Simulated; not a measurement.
**Run report: Si₂H₆O, molecular dynamics (part 1 of 3)**

System: Si₂H₆O.
Method: RKS B3LYP-D4/def2-SVP.

It belongs to a series of runs on one base structure; here: dynamics from the highest image of the converged band.

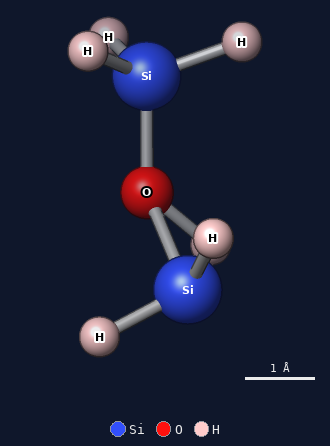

*The starting structure (ball-and-stick view, seen at an oblique angle).*

### Input file
```yaml
crystal:
  periodic: [false, false, false]
  atoms:
    - { symbol: Si, position_ang: [0.247471, 0.075726, -0.527723] }
    - { symbol: O, position_ang: [0.588771, -0.019116, 1.360216] }
    - { symbol: Si, position_ang: [-0.320023, -0.54152, 2.694306] }
    - { symbol: H, position_ang: [-0.724345, -1.9633, 2.504941] }
    - { symbol: H, position_ang: [0.514751, -0.413445, 3.918096] }
    - { symbol: H, position_ang: [-1.529376, 0.322675, 2.781921] }
    - { symbol: H, position_ang: [1.250814, -0.687797, 0.5456] }
    - { symbol: H, position_ang: [0.221845, 1.556591, -0.791166] }
    - { symbol: H, position_ang: [-1.208304, -0.310513, -0.609894] }
basis:
  gaussian: { orbitals: def2-SVP }
hamiltonian:
  xc: b3lyp
  dispersion: d4
md:
  timestep: 0.5
  n_steps: 200
  ensemble: nve
  temperature: 100.0
  initial_velocities: maxwell_boltzmann
  seed: 11620
```

Hardware: 1 thread of AMD EPYC (Zen 5), 32 GiB of memory available, shared host.

Command:
```bash
dft run input.yaml --threads 1 --pin off --max-ram 2048MiB --backend cpu --events-out ev --progress --plain --runs-dir out
```

### What the program printed
```
Engine: dft, x86_64-unknown-linux-gnu
Functional definition: B3LYP
  parameter a0 = 0.2
  parameter ax = 0.72
  parameter ac = 0.81
  exchange = (1 - a0 - ax)*slater_x + ax*b88_x + a0*exact_x
  correlation = (1 - ac)*vwn_rpa_c + ac*lyp_c
818 factors; integrals over basis functions are off by at most 3.0e-4 eV
mean field evaluation 1: about -17888.9247 eV, gradient 4.7e1 eV
mean field evaluation 2: about -17870.3757 eV, gradient 1.1e2 eV
mean field evaluation 4: about -17892.8829 eV, gradient 3.5e0 eV
mean field evaluation 8: about -17892.9267 eV, gradient 1.9e-2 eV
mean field -17892.92670645 eV, -657.5529282006 hartree, gradient 3.3e-5 eV, S^2 0.000000; 0 other end points of the search recorded, 0 dependent functions left out
the calculation of the forces begins
reference -17892.92697129 eV, -657.5529379335 hartree; 21, 21 occupied and 59, 59 virtual orbitals, 818 factors
md step     0: t =     0.00 fs  T =   100.0 K  F+E_penalty+E_count = -17893.19208368 eV  E_kin = 0.090482 eV  conserved = -17893.10160168 eV  (23 SCF iters)
these checks for a lower state are left out or cut short: starts, cluster_reference, orbital_swaps, neighbouring_geometries, increment
818 factors; integrals over basis functions are off by at most 3.0e-4 eV
mean field evaluation 16: about -17892.9269 eV, gradient 1.6e-3 eV
mean field -17892.92512806 eV, -657.5528701960 hartree, gradient 2.2e-5 eV, S^2 0.000000; 0 other end points of the search recorded, 0 dependent functions left out
the calculation of the forces begins
reference -17892.92539312 eV, -657.5528799367 hartree; 21, 21 occupied and 59, 59 virtual orbitals, 818 factors
md step     1: t =     0.50 fs  T =    98.7 K  F+E_penalty+E_count = -17893.19085303 eV  E_kin = 0.089270 eV  conserved = -17893.10158337 eV  (24 SCF iters)
[... from here on the SCF iterations and repeated set-up lines of each step are left out, up to the last step ...]
md step     2: t =     1.00 fs  T =    95.4 K  F+E_penalty+E_count = -17893.18787806 eV  E_kin = 0.086333 eV  conserved = -17893.10154456 eV  (24 SCF iters)
md step     3: t =     1.50 fs  T =    90.9 K  F+E_penalty+E_count = -17893.18375364 eV  E_kin = 0.082263 eV  conserved = -17893.10149059 eV  (24 SCF iters)
md step     4: t =     2.00 fs  T =    86.1 K  F+E_penalty+E_count = -17893.17932439 eV  E_kin = 0.077897 eV  conserved = -17893.10142691 eV  (24 SCF iters)
md step     5: t =     2.50 fs  T =    82.0 K  F+E_penalty+E_count = -17893.17559303 eV  E_kin = 0.074233 eV  conserved = -17893.10135995 eV  (24 SCF iters)
md step     6: t =     3.00 fs  T =    79.9 K  F+E_penalty+E_count = -17893.17362679 eV  E_kin = 0.072334 eV  conserved = -17893.10129313 eV  (23 SCF iters)
md step     7: t =     3.50 fs  T =    81.0 K  F+E_penalty+E_count = -17893.17448840 eV  E_kin = 0.073258 eV  conserved = -17893.10123083 eV  (23 SCF iters)
md step     8: t =     4.00 fs  T =    86.2 K  F+E_penalty+E_count = -17893.17918384 eV  E_kin = 0.078011 eV  conserved = -17893.10117268 eV  (23 SCF iters)
md step     9: t =     4.50 fs  T =    96.7 K  F+E_penalty+E_count = -17893.18865294 eV  E_kin = 0.087535 eV  conserved = -17893.10111791 eV  (23 SCF iters)
md step    10: t =     5.00 fs  T =   113.5 K  F+E_penalty+E_count = -17893.20378882 eV  E_kin = 0.102726 eV  conserved = -17893.10106321 eV  (23 SCF iters)
md step    11: t =     5.50 fs  T =   137.6 K  F+E_penalty+E_count = -17893.22549266 eV  E_kin = 0.124490 eV  conserved = -17893.10100285 eV  (23 SCF iters)
md step    12: t =     6.00 fs  T =   170.0 K  F+E_penalty+E_count = -17893.25475970 eV  E_kin = 0.153826 eV  conserved = -17893.10093335 eV  (23 SCF iters)
md step    13: t =     6.50 fs  T =   212.1 K  F+E_penalty+E_count = -17893.29276990 eV  E_kin = 0.191922 eV  conserved = -17893.10084791 eV  (24 SCF iters)
md step    14: t =     7.00 fs  T =   265.5 K  F+E_penalty+E_count = -17893.34099016 eV  E_kin = 0.240247 eV  conserved = -17893.10074309 eV  (24 SCF iters)
md step    15: t =     7.50 fs  T =   332.3 K  F+E_penalty+E_count = -17893.40124774 eV  E_kin = 0.300629 eV  conserved = -17893.10061833 eV  (24 SCF iters)
md step    16: t =     8.00 fs  T =   414.8 K  F+E_penalty+E_count = -17893.47576021 eV  E_kin = 0.375283 eV  conserved = -17893.10047687 eV  (24 SCF iters, 3 dispersion substeps)
md step    17: t =     8.50 fs  T =   515.8 K  F+E_penalty+E_count = -17893.56707660 eV  E_kin = 0.466744 eV  conserved = -17893.10033252 eV  (23 SCF iters, 3 dispersion substeps)
md step    18: t =     9.00 fs  T =   638.5 K  F+E_penalty+E_count = -17893.67791731 eV  E_kin = 0.577711 eV  conserved = -17893.10020599 eV  (23 SCF iters, 3 dispersion substeps)
md step    19: t =     9.50 fs  T =   785.5 K  F+E_penalty+E_count = -17893.81087178 eV  E_kin = 0.710745 eV  conserved = -17893.10012693 eV  (25 SCF iters, 3 dispersion substeps)
md step    20: t =    10.00 fs  T =   959.1 K  F+E_penalty+E_count = -17893.96796492 eV  E_kin = 0.867837 eV  conserved = -17893.10012789 eV  (24 SCF iters, 3 dispersion substeps)
md step    21: t =    10.50 fs  T =  1160.3 K  F+E_penalty+E_count = -17894.15014297 eV  E_kin = 1.049899 eV  conserved = -17893.10024384 eV  (24 SCF iters, 3 dispersion substeps)
md step    22: t =    11.00 fs  T =  1388.4 K  F+E_penalty+E_count = -17894.35671853 eV  E_kin = 1.256210 eV  conserved = -17893.10050886 eV  (24 SCF iters, 3 dispersion substeps)
md step    23: t =    11.50 fs  T =  1640.0 K  F+E_penalty+E_count = -17894.58484228 eV  E_kin = 1.483895 eV  conserved = -17893.10094719 eV  (24 SCF iters, 3 dispersion substeps)
md step    24: t =    12.00 fs  T =  1909.2 K  F+E_penalty+E_count = -17894.82909814 eV  E_kin = 1.727525 eV  conserved = -17893.10157350 eV  (23 SCF iters, 3 dispersion substeps)
md step    25: t =    12.50 fs  T =  2187.1 K  F+E_penalty+E_count = -17895.08129464 eV  E_kin = 1.978915 eV  conserved = -17893.10238007 eV  (21 SCF iters, 3 dispersion substeps)
md step    26: t =    13.00 fs  T =  2461.6 K  F+E_penalty+E_count = -17895.33063591 eV  E_kin = 2.227317 eV  conserved = -17893.10331862 eV  (21 SCF iters, 3 dispersion substeps)
md step    27: t =    13.50 fs  T =  2719.0 K  F+E_penalty+E_count = -17895.56447444 eV  E_kin = 2.460171 eV  conserved = -17893.10430306 eV  (21 SCF iters, 3 dispersion substeps)
md step    28: t =    14.00 fs  T =  2944.8 K  F+E_penalty+E_count = -17895.76967375 eV  E_kin = 2.664478 eV  conserved = -17893.10519611 eV  (21 SCF iters, 3 dispersion substeps)
md step    29: t =    14.50 fs  T =  3126.2 K  F+E_penalty+E_count = -17895.93451905 eV  E_kin = 2.828653 eV  conserved = -17893.10586578 eV  (21 SCF iters, 3 dispersion substeps)
md step    30: t =    15.00 fs  T =  3254.1 K  F+E_penalty+E_count = -17896.05056621 eV  E_kin = 2.944350 eV  conserved = -17893.10621670 eV  (21 SCF iters, 3 dispersion substeps)
md step    31: t =    15.50 fs  T =  3324.0 K  F+E_penalty+E_count = -17896.11389031 eV  E_kin = 3.007661 eV  conserved = -17893.10622898 eV  (21 SCF iters, 3 dispersion substeps)
md step    32: t =    16.00 fs  T =  3337.0 K  F+E_penalty+E_count = -17896.12536368 eV  E_kin = 3.019413 eV  conserved = -17893.10595067 eV  (21 SCF iters, 3 dispersion substeps)
md step    33: t =    16.50 fs  T =  3298.5 K  F+E_penalty+E_count = -17896.09000154 eV  E_kin = 2.984525 eV  conserved = -17893.10547609 eV  (21 SCF iters, 3 dispersion substeps)
md step    34: t =    17.00 fs  T =  3216.9 K  F+E_penalty+E_count = -17896.01559022 eV  E_kin = 2.910683 eV  conserved = -17893.10490712 eV  (21 SCF iters, 3 dispersion substeps)
md step    35: t =    17.50 fs  T =  3101.6 K  F+E_penalty+E_count = -17895.91068535 eV  E_kin = 2.806365 eV  conserved = -17893.10432031 eV  (21 SCF iters, 3 dispersion substeps)
md step    36: t =    18.00 fs  T =  2961.0 K  F+E_penalty+E_count = -17895.78291521 eV  E_kin = 2.679162 eV  conserved = -17893.10375369 eV  (23 SCF iters, 3 dispersion substeps)
md step    37: t =    18.50 fs  T =  2802.2 K  F+E_penalty+E_count = -17895.63870684 eV  E_kin = 2.535474 eV  conserved = -17893.10323282 eV  (22 SCF iters, 3 dispersion substeps)
md step    38: t =    19.00 fs  T =  2631.8 K  F+E_penalty+E_count = -17895.48405170 eV  E_kin = 2.381293 eV  conserved = -17893.10275920 eV  (22 SCF iters, 3 dispersion substeps)
md step    39: t =    19.50 fs  T =  2457.1 K  F+E_penalty+E_count = -17895.32560739 eV  E_kin = 2.223229 eV  conserved = -17893.10237810 eV  (22 SCF iters, 3 dispersion substeps)
md step    40: t =    20.00 fs  T =  2284.7 K  F+E_penalty+E_count = -17895.16936020 eV  E_kin = 2.067255 eV  conserved = -17893.10210526 eV  (22 SCF iters, 3 dispersion substeps)
md step    41: t =    20.50 fs  T =  2119.2 K  F+E_penalty+E_count = -17895.01942871 eV  E_kin = 1.917504 eV  conserved = -17893.10192503 eV  (22 SCF iters, 3 dispersion substeps)
md step    42: t =    21.00 fs  T =  1963.3 K  F+E_penalty+E_count = -17894.87827071 eV  E_kin = 1.776453 eV  conserved = -17893.10181775 eV  (23 SCF iters, 3 dispersion substeps)
md step    43: t =    21.50 fs  T =  1818.5 K  F+E_penalty+E_count = -17894.74714929 eV  E_kin = 1.645383 eV  conserved = -17893.10176618 eV  (22 SCF iters, 3 dispersion substeps)
md step    44: t =    22.00 fs  T =  1685.1 K  F+E_penalty+E_count = -17894.62650061 eV  E_kin = 1.524748 eV  conserved = -17893.10175228 eV  (23 SCF iters, 3 dispersion substeps)
md step    45: t =    22.50 fs  T =  1563.3 K  F+E_penalty+E_count = -17894.51624283 eV  E_kin = 1.414484 eV  conserved = -17893.10175856 eV  (23 SCF iters, 3 dispersion substeps)
md step    46: t =    23.00 fs  T =  1452.5 K  F+E_penalty+E_count = -17894.41605471 eV  E_kin = 1.314286 eV  conserved = -17893.10176851 eV  (23 SCF iters, 3 dispersion substeps)
md step    47: t =    23.50 fs  T =  1352.6 K  F+E_penalty+E_count = -17894.32563969 eV  E_kin = 1.223875 eV  conserved = -17893.10176463 eV  (24 SCF iters, 3 dispersion substeps)
md step    48: t =    24.00 fs  T =  1263.5 K  F+E_penalty+E_count = -17894.24498697 eV  E_kin = 1.143255 eV  conserved = -17893.10173246 eV  (24 SCF iters, 3 dispersion substeps)
md step    49: t =    24.50 fs  T =  1185.8 K  F+E_penalty+E_count = -17894.17459909 eV  E_kin = 1.072940 eV  conserved = -17893.10165950 eV  (24 SCF iters, 3 dispersion substeps)
md step    50: t =    25.00 fs  T =  1120.8 K  F+E_penalty+E_count = -17894.11565964 eV  E_kin = 1.014119 eV  conserved = -17893.10154087 eV  (24 SCF iters, 3 dispersion substeps)
md step    51: t =    25.50 fs  T =  1070.6 K  F+E_penalty+E_count = -17894.07007690 eV  E_kin = 0.968693 eV  conserved = -17893.10138355 eV  (23 SCF iters, 3 dispersion substeps)
md step    52: t =    26.00 fs  T =  1037.9 K  F+E_penalty+E_count = -17894.04032984 eV  E_kin = 0.939121 eV  conserved = -17893.10120907 eV  (23 SCF iters, 3 dispersion substeps)
md step    53: t =    26.50 fs  T =  1025.6 K  F+E_penalty+E_count = -17894.02903632 eV  E_kin = 0.927979 eV  conserved = -17893.10105711 eV  (22 SCF iters, 3 dispersion substeps)
md step    54: t =    27.00 fs  T =  1035.8 K  F+E_penalty+E_count = -17894.03815270 eV  E_kin = 0.937170 eV  conserved = -17893.10098223 eV  (22 SCF iters, 3 dispersion substeps)
md step    55: t =    27.50 fs  T =  1068.6 K  F+E_penalty+E_count = -17894.06788903 eV  E_kin = 0.966860 eV  conserved = -17893.10102879 eV  (23 SCF iters, 3 dispersion substeps)
md step    56: t =    28.00 fs  T =  1122.4 K  F+E_penalty+E_count = -17894.11674487 eV  E_kin = 1.015583 eV  conserved = -17893.10116187 eV  (23 SCF iters, 3 dispersion substeps)
md step    57: t =    28.50 fs  T =  1197.3 K  F+E_penalty+E_count = -17894.18479408 eV  E_kin = 1.083386 eV  conserved = -17893.10140792 eV  (23 SCF iters, 3 dispersion substeps)
md step    58: t =    29.00 fs  T =  1293.4 K  F+E_penalty+E_count = -17894.27219646 eV  E_kin = 1.170269 eV  conserved = -17893.10192717 eV  (23 SCF iters, 3 dispersion substeps)
md step    59: t =    29.50 fs  T =  1403.1 K  F+E_penalty+E_count = -17894.37224922 eV  E_kin = 1.269528 eV  conserved = -17893.10272124 eV  (22 SCF iters, 3 dispersion substeps)
md step    60: t =    30.00 fs  T =  1512.9 K  F+E_penalty+E_count = -17894.47262923 eV  E_kin = 1.368865 eV  conserved = -17893.10376421 eV  (22 SCF iters, 3 dispersion substeps)
md step    61: t =    30.50 fs  T =  1606.2 K  F+E_penalty+E_count = -17894.55830270 eV  E_kin = 1.453292 eV  conserved = -17893.10501078 eV  (23 SCF iters, 3 dispersion substeps)
md step    62: t =    31.00 fs  T =  1664.9 K  F+E_penalty+E_count = -17894.61271225 eV  E_kin = 1.506422 eV  conserved = -17893.10629033 eV  (22 SCF iters, 3 dispersion substeps)
md step    63: t =    31.50 fs  T =  1672.3 K  F+E_penalty+E_count = -17894.62036432 eV  E_kin = 1.513153 eV  conserved = -17893.10721178 eV  (23 SCF iters, 3 dispersion substeps)
md step    64: t =    32.00 fs  T =  1619.6 K  F+E_penalty+E_count = -17894.57263709 eV  E_kin = 1.465475 eV  conserved = -17893.10716163 eV  (21 SCF iters, 3 dispersion substeps)
md step    65: t =    32.50 fs  T =  1515.0 K  F+E_penalty+E_count = -17894.47638951 eV  E_kin = 1.370808 eV  conserved = -17893.10558200 eV  (21 SCF iters, 3 dispersion substeps)
md step    66: t =    33.00 fs  T =  1390.8 K  F+E_penalty+E_count = -17894.36096955 eV  E_kin = 1.258403 eV  conserved = -17893.10256611 eV  (21 SCF iters, 3 dispersion substeps)
md step    67: t =    33.50 fs  T =  1299.4 K  F+E_penalty+E_count = -17894.27508445 eV  E_kin = 1.175694 eV  conserved = -17893.09939005 eV  (22 SCF iters, 3 dispersion substeps)
md step    68: t =    34.00 fs  T =  1292.1 K  F+E_penalty+E_count = -17894.26718187 eV  E_kin = 1.169148 eV  conserved = -17893.09803396 eV  (22 SCF iters, 3 dispersion substeps)
md step    69: t =    34.50 fs  T =  1389.8 K  F+E_penalty+E_count = -17894.35713798 eV  E_kin = 1.257554 eV  conserved = -17893.09958428 eV  (22 SCF iters, 3 dispersion substeps)
md step    70: t =    35.00 fs  T =  1567.6 K  F+E_penalty+E_count = -17894.52151434 eV  E_kin = 1.418408 eV  conserved = -17893.10310606 eV  (22 SCF iters, 3 dispersion substeps)
md step    71: t =    35.50 fs  T =  1768.8 K  F+E_penalty+E_count = -17894.70700317 eV  E_kin = 1.600484 eV  conserved = -17893.10651916 eV  (22 SCF iters, 3 dispersion substeps)
md step    72: t =    36.00 fs  T =  1936.1 K  F+E_penalty+E_count = -17894.86015479 eV  E_kin = 1.751816 eV  conserved = -17893.10833884 eV  (22 SCF iters, 3 dispersion substeps)
md step    73: t =    36.50 fs  T =  2034.9 K  F+E_penalty+E_count = -17894.94956511 eV  E_kin = 1.841181 eV  conserved = -17893.10838459 eV  (22 SCF iters, 3 dispersion substeps)
md step    74: t =    37.00 fs  T =  2058.5 K  F+E_penalty+E_count = -17894.96990193 eV  E_kin = 1.862608 eV  conserved = -17893.10729358 eV  (22 SCF iters, 3 dispersion substeps)
md step    75: t =    37.50 fs  T =  2020.1 K  F+E_penalty+E_count = -17894.93362485 eV  E_kin = 1.827805 eV  conserved = -17893.10582003 eV  (22 SCF iters, 3 dispersion substeps)
md step    76: t =    38.00 fs  T =  1940.5 K  F+E_penalty+E_count = -17894.86024101 eV  E_kin = 1.755779 eV  conserved = -17893.10446175 eV  (22 SCF iters, 3 dispersion substeps)
md step    77: t =    38.50 fs  T =  1840.2 K  F+E_penalty+E_count = -17894.76843374 eV  E_kin = 1.665006 eV  conserved = -17893.10342786 eV  (22 SCF iters, 3 dispersion substeps)
md step    78: t =    39.00 fs  T =  1734.6 K  F+E_penalty+E_count = -17894.67223331 eV  E_kin = 1.569497 eV  conserved = -17893.10273614 eV  (22 SCF iters, 3 dispersion substeps)
md step    79: t =    39.50 fs  T =  1633.7 K  F+E_penalty+E_count = -17894.58062285 eV  E_kin = 1.478234 eV  conserved = -17893.10238851 eV  (22 SCF iters, 3 dispersion substeps)
md step    80: t =    40.00 fs  T =  1540.6 K  F+E_penalty+E_count = -17894.49621586 eV  E_kin = 1.393970 eV  conserved = -17893.10224580 eV  (22 SCF iters, 3 dispersion substeps)
md step    81: t =    40.50 fs  T =  1456.3 K  F+E_penalty+E_count = -17894.41993598 eV  E_kin = 1.317707 eV  conserved = -17893.10222931 eV  (22 SCF iters, 3 dispersion substeps)
md step    82: t =    41.00 fs  T =  1382.8 K  F+E_penalty+E_count = -17894.35344977 eV  E_kin = 1.251161 eV  conserved = -17893.10228885 eV  (23 SCF iters, 3 dispersion substeps)
md step    83: t =    41.50 fs  T =  1320.6 K  F+E_penalty+E_count = -17894.29721268 eV  E_kin = 1.194921 eV  conserved = -17893.10229175 eV  (22 SCF iters, 3 dispersion substeps)
md step    84: t =    42.00 fs  T =  1271.1 K  F+E_penalty+E_count = -17894.25223404 eV  E_kin = 1.150122 eV  conserved = -17893.10211183 eV  (24 SCF iters, 3 dispersion substeps)
md step    85: t =    42.50 fs  T =  1238.4 K  F+E_penalty+E_count = -17894.22222594 eV  E_kin = 1.120549 eV  conserved = -17893.10167720 eV  (23 SCF iters, 3 dispersion substeps)
md step    86: t =    43.00 fs  T =  1230.8 K  F+E_penalty+E_count = -17894.21464474 eV  E_kin = 1.113622 eV  conserved = -17893.10102252 eV  (23 SCF iters, 3 dispersion substeps)
md step    87: t =    43.50 fs  T =  1259.6 K  F+E_penalty+E_count = -17894.24002159 eV  E_kin = 1.139702 eV  conserved = -17893.10031950 eV  (23 SCF iters, 3 dispersion substeps)
md step    88: t =    44.00 fs  T =  1336.7 K  F+E_penalty+E_count = -17894.30927412 eV  E_kin = 1.209433 eV  conserved = -17893.09984142 eV  (23 SCF iters, 3 dispersion substeps)
md step    89: t =    44.50 fs  T =  1469.7 K  F+E_penalty+E_count = -17894.42962179 eV  E_kin = 1.329775 eV  conserved = -17893.09984660 eV  (23 SCF iters, 3 dispersion substeps)
md step    90: t =    45.00 fs  T =  1658.2 K  F+E_penalty+E_count = -17894.60083263 eV  E_kin = 1.500394 eV  conserved = -17893.10043863 eV  (23 SCF iters, 3 dispersion substeps)
md step    91: t =    45.50 fs  T =  1892.4 K  F+E_penalty+E_count = -17894.81377791 eV  E_kin = 1.712278 eV  conserved = -17893.10150009 eV  (23 SCF iters, 3 dispersion substeps)
md step    92: t =    46.00 fs  T =  2154.4 K  F+E_penalty+E_count = -17895.05209725 eV  E_kin = 1.949329 eV  conserved = -17893.10276851 eV  (22 SCF iters, 3 dispersion substeps)
md step    93: t =    46.50 fs  T =  2422.3 K  F+E_penalty+E_count = -17895.29573713 eV  E_kin = 2.191748 eV  conserved = -17893.10398939 eV  (22 SCF iters, 3 dispersion substeps)
md step    94: t =    47.00 fs  T =  2673.7 K  F+E_penalty+E_count = -17895.52423221 eV  E_kin = 2.419233 eV  conserved = -17893.10499957 eV  (22 SCF iters, 3 dispersion substeps)
md step    95: t =    47.50 fs  T =  2891.2 K  F+E_penalty+E_count = -17895.72176913 eV  E_kin = 2.616058 eV  conserved = -17893.10571083 eV  (22 SCF iters, 3 dispersion substeps)
md step    96: t =    48.00 fs  T =  3067.6 K  F+E_penalty+E_count = -17895.88196469 eV  E_kin = 2.775604 eV  conserved = -17893.10636072 eV  (22 SCF iters, 3 dispersion substeps)
md step    97: t =    48.50 fs  T =  3194.9 K  F+E_penalty+E_count = -17895.99804624 eV  E_kin = 2.890839 eV  conserved = -17893.10720695 eV  (22 SCF iters, 3 dispersion substeps)
md step    98: t =    49.00 fs  T =  3259.7 K  F+E_penalty+E_count = -17896.05778306 eV  E_kin = 2.949412 eV  conserved = -17893.10837075 eV  (22 SCF iters, 3 dispersion substeps)
md step    99: t =    49.50 fs  T =  3244.1 K  F+E_penalty+E_count = -17896.04507111 eV  E_kin = 2.935299 eV  conserved = -17893.10977200 eV  (22 SCF iters, 3 dispersion substeps)
md step   100: t =    50.00 fs  T =  3129.5 K  F+E_penalty+E_count = -17895.94260805 eV  E_kin = 2.831659 eV  conserved = -17893.11094917 eV  (22 SCF iters, 3 dispersion substeps)
md step   101: t =    50.50 fs  T =  2904.2 K  F+E_penalty+E_count = -17895.73871913 eV  E_kin = 2.627755 eV  conserved = -17893.11096433 eV  (22 SCF iters, 3 dispersion substeps)
md step   102: t =    51.00 fs  T =  2577.0 K  F+E_penalty+E_count = -17895.44047976 eV  E_kin = 2.331748 eV  conserved = -17893.10873138 eV  (22 SCF iters, 3 dispersion substeps)
md step   103: t =    51.50 fs  T =  2193.0 K  F+E_penalty+E_count = -17895.08827728 eV  E_kin = 1.984267 eV  conserved = -17893.10401045 eV  (22 SCF iters, 3 dispersion substeps)
```

Run time: the B3LYP-D4/def2-SVP dynamics run behind this (9 atoms in its input) took 3.9 min of wall time on one thread of AMD EPYC 9R45 (Zen 5). The machine was shared, so the time is rough. The program was a development build.
